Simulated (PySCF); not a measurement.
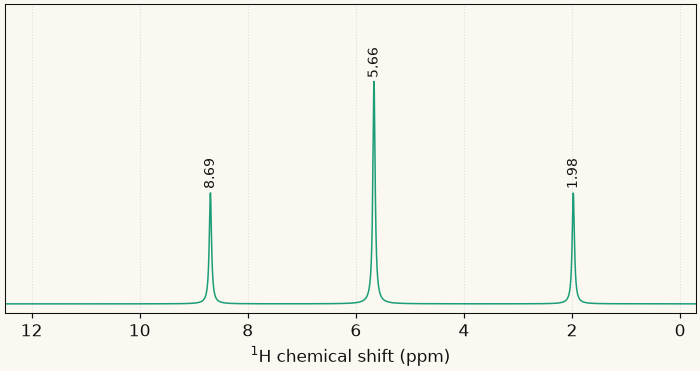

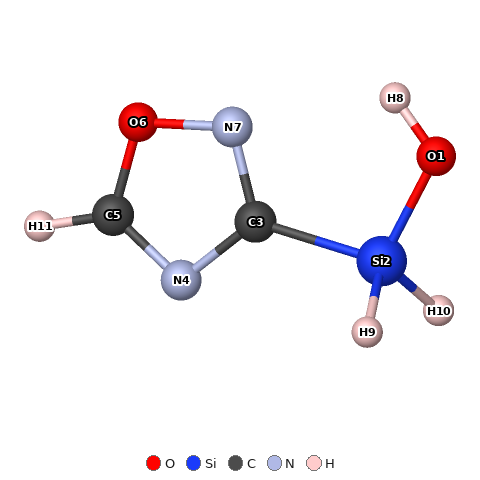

Spectrum and numbered structure of C₂H₄N₂O₂Si, SMILES O[SiH2]c1ncon1. GIAO shifts, PBE0/def2-TZVP in PySCF 2.14.0, at a PBE0-D3(BJ)/def2-SVP geometry (no frequency check), against TMS for ¹H computed at the same level. Gas phase, fully decoupled, line heights follow the number of nuclei, widths are arbitrary (no quadrupolar broadening); values of one conformer, averaged over methyl-type rotors and exact or near symmetry; other conformers aren't averaged in. Protons on N, O or S are those of the isolated molecule, without hydrogen bonds to neighbours or exchange.

> Which atoms give which ¹H line?

| δ (ppm) | nuclei | atoms |
| --- | --- | --- |
| 8.69 | 1 | H11 |
| 5.66 | 2 | H9, H10 |
| 1.98 | 1 | H8 |

Cost: the PBE0/def2-TZVP NMR shielding run behind this (11 atoms in its input) needed 44 s on one thread of Arm Neoverse V1, with a peak memory of 1.1 GiB. The host was shared with other jobs, which can slow a run.
